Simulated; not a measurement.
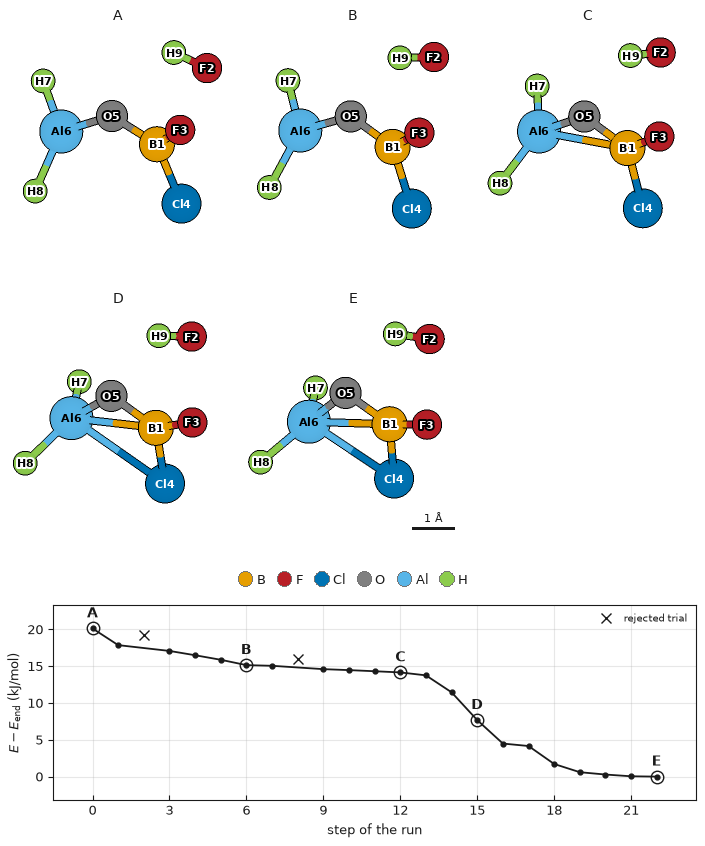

Frames of a relaxation of AlBH3OClF2, marked on the history of the run. The picture is a ball-and-stick view, seen at a tilt.

The run was meant to prepare an end point of a later path (reaction) calculation, from a guessed geometry; whether the relaxed structure still is that end point isn't judged here.

These are results of an electronic-structure code, RKS PBE0-D4/6-31G*, not measurements. (no spin polarisation; force threshold 0.03 eV/Å; at most 50 steps)

Question: What happens along the run?

Answer: After 20 accepted moves (22 points after the start) the energy has fallen by 20.1 kJ/mol. Largest force component: 1.2 eV/Å at the start, 0.03 eV/Å at the end. The line search rejected the trial steps at points 2, 8 of the run, counted from 0. The largest move after the best rigid fit is that of H7, 1.14 Å. By element the largest moves are H 1.14 Å, Cl 0.75 Å, F 0.46 Å, O 0.36 Å, Al 0.36 Å, B 0.09 Å. Among the contacts that change: Cl4–Al6 3.500 → 2.503 Å, B1–Al6 2.853 → 2.499 Å, O5–Al6 1.734 → 1.819 Å, B1–Cl4 1.771 → 1.850 Å. New bonds form, among them: Cl4–Al6 (3.50 → 2.50 Å). Among the angles between lasting bonds that change: B1–O5–Al6 133.2° → 104.3°, F3–B1–O5 120.1° → 129.4°, Cl4–B1–O5 121.2° → 113.3°. Among other motions, torsion angles change about O5–Al6 by about 45°. Cost: 68 s on 2 threads of Arm Neoverse V2, on a shared host, peak memory 0.23 GiB. From step 0 to 6: F2 moves most (0.36 Å), energy −4.98 kJ/mol. From step 6 to 12: H7 moves most (0.40 Å), energy −0.99 kJ/mol. From step 12 to 15: H7 moves most (0.46 Å), energy −6.48 kJ/mol. From step 15 to 22: Cl4 moves most (0.22 Å), energy −7.68 kJ/mol.

Limits of the set-up: the start holds two separate molecules, 2.2 Å apart at their closest, whose relative position is a soft coordinate.
